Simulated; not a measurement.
# Band structure of SbI₃ monolayer

SbI₃ monolayer; a = 7.405 Å in the plane. The plot shows bands computed with PBE (a plane-wave cutoff of 420 eV and 12 × 12 × 1 k-points). Zero is the top of the valence band.

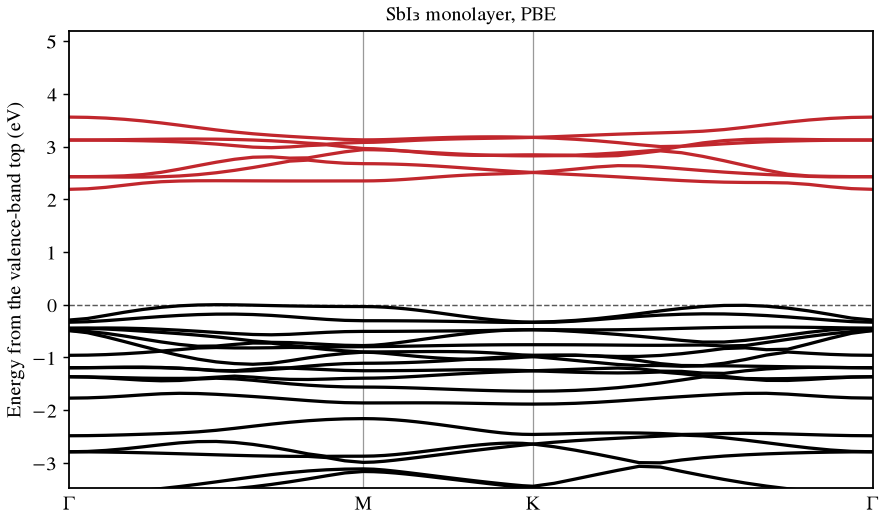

## Exercises

1. Where on the path does the valence band peak?
2. Where does the lowest empty state lie?
3. Is the gap on this path direct, and how large is it?

## Answers

1. Between Γ and M (about 50 % of the way from Γ). Another maximum, between Γ and K (about 38 % of the way from Γ), lies only 12 meV lower.
2. At Γ.
3. Indirect, 2.19 eV; the smallest vertical gap is 2.33 eV.

PBE as a rule gives too small a gap, so the measured one is probably larger. Spin–orbit coupling is left out.

Run time: 64 s on 4 threads of Intel Xeon Platinum 8375C at 2.90GHz (Ice Lake), shared host (SCF, bands and DOS, PBE-D3(BJ), SbI3, 8 atoms, k-mesh 12×12×1, cutoff 420 eV).
